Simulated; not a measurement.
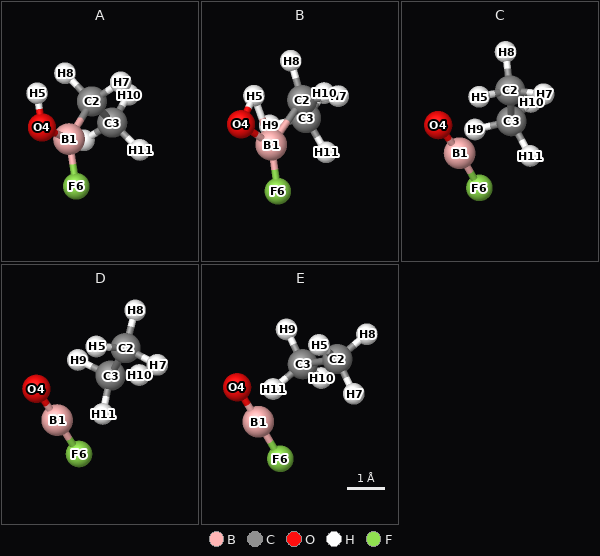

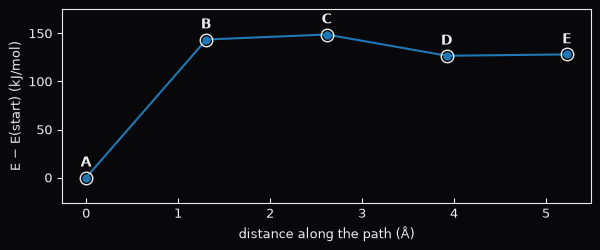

NEB run on C2H6BFO. Images are numbered from 0 (start) to 4 (end). Frames A to E are images 0, 1, 2, 3, 4. The picture is a ball-and-stick view, seen from a free direction.

Level of theory: RKS PBE0-D4/cc-pVDZ.

Input file:
```yaml
crystal:
  periodic: [false, false, false]
  atoms:
    - {symbol: B, position_ang: [-0.422245, 0.009180, 1.158951]}
    - {symbol: C, position_ang: [0.461540, 0.152647, -0.133513]}
    - {symbol: C, position_ang: [-0.157408, -0.404692, -1.410226]}
    - {symbol: O, position_ang: [-0.169690, 0.627860, 2.338142]}
    - {symbol: H, position_ang: [0.604408, 1.193335, 2.312288]}
    - {symbol: F, position_ang: [-1.496027, -0.778424, 1.155225]}
    - {symbol: H, position_ang: [1.415714, -0.353970, 0.069485]}
    - {symbol: H, position_ang: [0.733197, 1.207111, -0.268778]}
    - {symbol: H, position_ang: [-1.084711, 0.115321, -1.660781]}
    - {symbol: H, position_ang: [0.519045, -0.306076, -2.261936]}
    - {symbol: H, position_ang: [-0.403721, -1.462391, -1.298858]}
basis:
  gaussian: {orbitals: cc-pVDZ}
hamiltonian: {xc: pbe0, dispersion: d4}
neb:
  images: 3
  climbing: false
  max_iterations: 40
  initial_path: idpp
  f_tol: 0.02
  final_atoms:
    - {symbol: B, position_ang: [-0.976832, -0.562148, 2.217226]}
    - {symbol: C, position_ang: [0.930861, 0.415426, -0.363553]}
    - {symbol: C, position_ang: [-0.203076, 0.022961, -1.294932]}
    - {symbol: O, position_ang: [-1.454845, 0.519234, 2.456918]}
    - {symbol: H, position_ang: [0.580640, 1.074389, 0.435242]}
    - {symbol: F, position_ang: [-0.479025, -1.718615, 1.975372]}
    - {symbol: H, position_ang: [1.394341, -0.461793, 0.096420]}
    - {symbol: H, position_ang: [1.718134, 0.949074, -0.900760]}
    - {symbol: H, position_ang: [-0.659629, 0.901734, -1.755211]}
    - {symbol: H, position_ang: [0.147590, -0.628393, -2.098762]}
    - {symbol: H, position_ang: [-0.998058, -0.511967, -0.767961]}
```

Command:
```bash
dft run in.yaml --threads 4 --pin off --events-out ev --progress --plain --max-ram 9574MiB
```

**Describe the mechanism and the energy profile.**

Forward barrier 148.8 kJ/mol, backward barrier 20.7 kJ/mol, with image 2 at the top; the reaction energy is +128.1 kJ/mol. Breaking: B1–C2 (1.57 → 2.73 at the top → 3.35 Å), O4–H5 (0.96 → 2.13 at the top → 2.92 Å). Forming: C2–H5 (2.66 → 1.11 at the top → 1.09 Å). The band converged in 19 iterations. The largest component of the band force went from 4.9 to 0.014 eV/Å. No image climbed, so unless symmetry puts the highest image on the saddle point, the true maximum along this path can be higher. The largest force component is 0.44 eV/Å at the start and 0.39 eV/Å at the end; unless such forces sit on atoms held in place, that end is no minimum, and the barrier measured from it can be far off.

Cost: 85 s on 4 threads of Arm Neoverse V2 (shared host).
